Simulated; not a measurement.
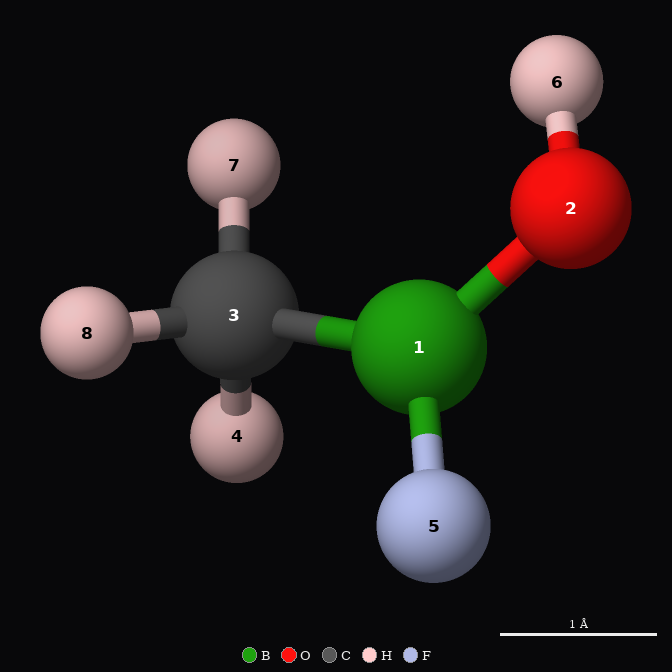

The atoms are numbered. The geometry was computed by an optimisation with PBE0-D4/def2-TZVP.

Estimate the angles O2–B1–C3, O2–B1–F5, C3–B1–F5, B1–O2–H6, B1–C3–H7, B1–C3–H4, H4–C3–H8, H4–C3–H7.

```json
{"angle": "O2–B1–C3", "degrees": "126.0"}
{"angle": "O2–B1–F5", "degrees": "115.0"}
{"angle": "C3–B1–F5", "degrees": "119.0"}
{"angle": "B1–O2–H6", "degrees": "113.2"}
{"angle": "B1–C3–H7", "degrees": "114.3"}
{"angle": "B1–C3–H4", "degrees": "109.9"}
{"angle": "H4–C3–H8", "degrees": "106.1"}
{"angle": "H4–C3–H7", "degrees": "108.1"}
```

Time and hardware: the PBE0-D4/def2-TZVP run behind this (8 atoms in its input) took 86 s on 2 threads of Arm Neoverse V1. The host was shared with other jobs. The program was a development build.
